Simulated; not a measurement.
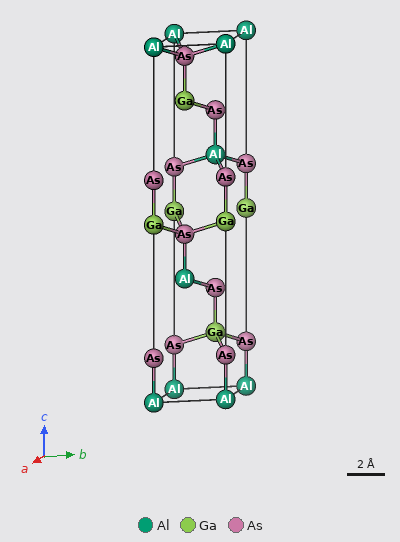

*The structure (ball-and-stick view of the cell 3 times as large as that of the calculation, set on its symmetry axes, seen slightly off an axis).*

Near neighbours in the crystal (not all of them lie inside the picture): Al has 4 As at 2.45 to 2.46 Å; Ga has 4 As at 2.46 Å; As has 3 Al at 2.45 Å and 1 Ga at 2.46 Å; As has 1 Al at 2.46 Å and 3 Ga at 2.46 Å.

## Wannier-function calculation of AlGaAs2

System: AlGaAs2 (R3m, 4 atoms in the cell).
Method: DFT, PBE, plane waves, PAW.

The structure was built on a prototype by a generator; it need not be a known phase. The geometry comes from this level: r2SCAN.

The input:
```yaml
crystal:
  lattice:
    - [2.0066904829, 1.1585632905, 6.5457005996]
    - [-2.0066904829, 1.1585632905, 6.5457005996]
    - [0.0, -2.317126581, 6.5457005996]
  atoms:
    - { symbol: Al, position: [1.0003262827, 0.0003262827, 0.0003262827] }
    - { symbol: Ga, position: [0.4998281803, 0.4998281803, 0.4998281803] }
    - { symbol: As, position: [0.3747295485, 0.3747295485, 0.3747295485] }
    - { symbol: As, position: [0.8751159884, 0.8751159884, 0.8751159884] }
kpoints:
  mp_grid: { grid: [6, 6, 6] }
  band_path:
    path:
      - [[0.0, 0.0, 0.0], [-0.5, -0.5, -0.5], [-0.5, -0.1875517395201, -0.8124482604799]]
      - [[-0.1875517395201, 0.1875517395201, -0.5], [1.905364610448e-16, 4.917847520195e-17, -0.5], [0.0, 0.0, 0.0], [2.615569407188e-16, 0.34377586976, -0.34377586976]]
      - [[-0.34377586976, 1.482940535441e-17, -0.65622413024], [-0.5, -4.300103543891e-17, -0.5], [0.0, 0.0, 0.0]]
    npoints: 10
hamiltonian:
  xc: pbe
scf:
  occupations: { method: fixed }
  n_extra_bands: 6
output:
  forces: false
  stress: false
  eigenvalues: true
  wannier:
    kmesh: [6, 6, 6]
    projections: [{ species: Si, l: p }]
    minimise: true
    write_hr: true
    conv_tol: 1.0e-08
    max_iter: 1000
    disentanglement: { window: [-2.82, 20.06], frozen_window: [0.18, 8.86] }
```

Launched with:
```bash
dft run input.yaml --threads 4 --pin off --max-ram 3686MiB --backend cpu --events-out ev --progress --plain --runs-dir out
```

Output:
```
Error: inconsistent input (output.wannier.projections[].species, crystal.atoms): output.wannier: Si is not a species of this cell
```

What the run reported:

| quantity | value |
| --- | --- |
| outcome | refused by the program |
| space group (tolerance 0.01 Å) | R3m (160) |
| hardware | 4 threads of Arm Neoverse N1, 98 GiB of memory available, shared host |

Some settings of this run were drawn to be unusual or wrong. The program refused the input: “inconsistent input (output.wannier.projections[].species, crystal.atoms): output.wannier: Si is not a species of this cell”

Run time: the run behind this (4 atoms in its input) lasted 0.08 s of wall time on 4 threads of Arm Neoverse N1. The machine was shared, and the program was a development build.
